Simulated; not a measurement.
# Where I sits on Pt(100)

I atoms on one face of a Pt(100) slab of four planes, one for every four atoms of the outermost plane. The atoms were relaxed with PBE. Deeper planes are drawn paler.

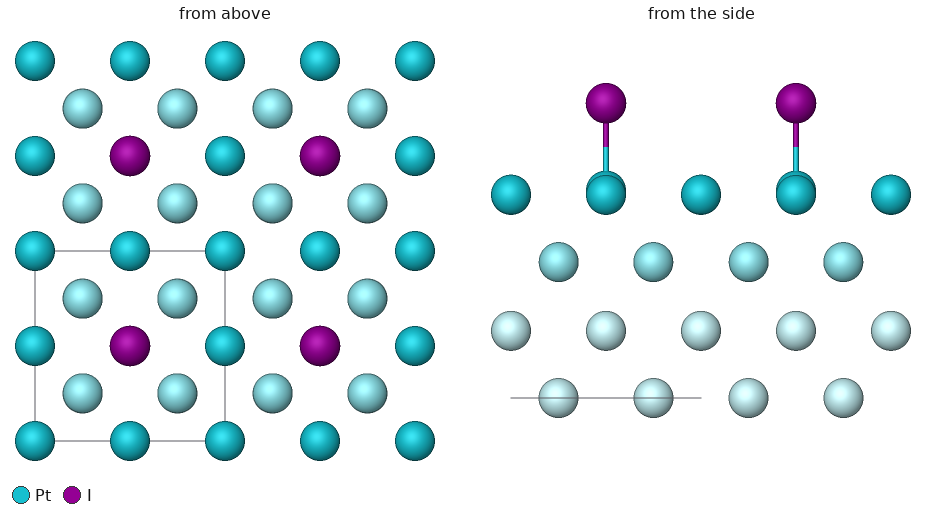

Each I sits on top of one atom, 2.64 Å above the outermost plane of Pt, with I–Pt distances of 2.55 Å. Whether another site would be lower in energy isn't told by this run.

Cost of the run (relaxation of atoms and DOS, PBE, Pt16I, 17 atoms, k-mesh 6×6×1, cutoff 420 eV): 6.7 min of wall time on 4 threads of Arm Neoverse V1, shared host.
